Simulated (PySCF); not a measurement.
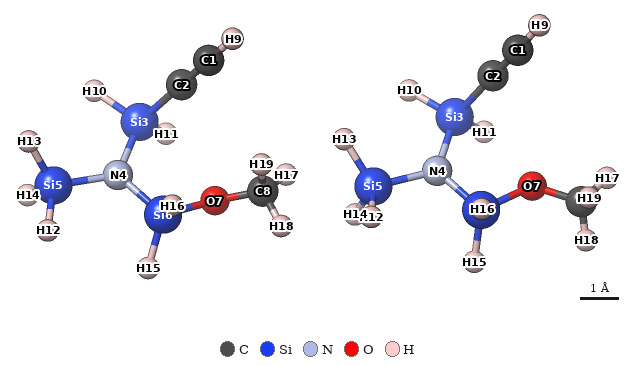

Two geometries of C3H11NOSi3, drawn at one scale. One is the start of a relaxation, the other its converged end. A ball-and-stick model, seen face on.

Method: PBE0-D3(BJ)/def2-SVP geometry optimisation, gas phase (PySCF 2.14.0, density-fitted response routines). 

Which of the two is the end point?

Answer. The left one is the relaxed one. The start comes from GFN2-xTB. Its atoms were then displaced at random by about 0.01 Å. The energy falls by 0.296 eV in 11 geometry steps. H19 moves most after the best rigid fit: 0.95 Å. By element the largest moves are H 0.95 Å, O 0.45 Å, C 0.34 Å, Si 0.14 Å, N 0.13 Å. Near-neighbour distances that change, for instance: N4–Si6 1.689 → 1.742 Å, Si3–H10 1.447 → 1.494 Å, Si6–O7 1.617 → 1.662 Å, C8–H18 1.070 → 1.104 Å. Among the angles between lasting bonds that change: Si5–N4–Si6 118.3° → 122.2°, N4–Si3–H11 109.8° → 113.7°, H10–Si3–H11 112.8° → 109.0°. Among other motions, groups turn about Si6–O7 by about 45°, N4–Si5 by about 20°.

Cost: the PBE0-D3(BJ)/def2-SVP geometry optimisation behind this (19 atoms in its input) took 5.8 min (wall time) on one thread of Arm Neoverse N1, with a peak memory of 0.88 GiB. The host was shared, so the time is rough.
